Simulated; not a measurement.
System: the americium ion Am⁶⁺, configuration [Rn] 5f3. Level of theory: scalar-relativistic Kohn-Sham, BLYP, spin-unpolarised, spherical densities, point nucleus. Computed with the in-house radial solver.

```
Z 95
configuration [Rn] 5f3
relativity scalar-relativistic
functional b88,lyp
spin unpolarised
nucleus point
c 137.035999084
```

Wanted: the radial probability densities P² of 5d, 5p and 4f.

4f: outer maximum at 0.271 bohr, ⟨r⟩ = 0.334 bohr, 0 nodes, eigenvalue −525.1 eV; 5p: outer maximum at 0.663 bohr, ⟨r⟩ = 0.703 bohr, 3 nodes, eigenvalue −315.4 eV; 5d: outer maximum at 0.743 bohr, ⟨r⟩ = 0.812 bohr, 2 nodes, eigenvalue −192.4 eV.

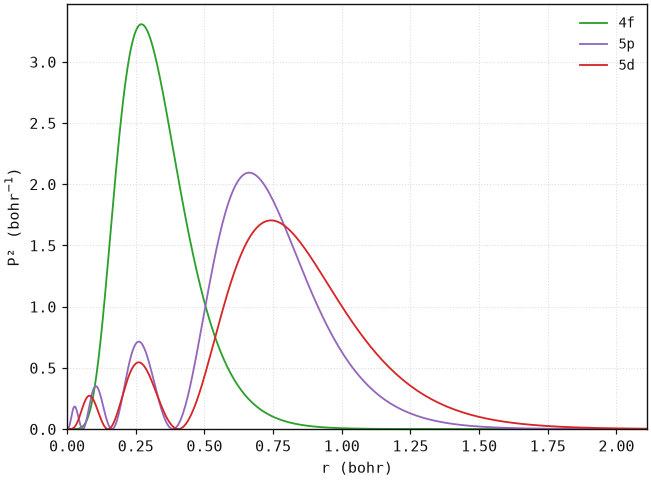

The run behind this took 0.19 s of wall time on one thread (processor not recorded).
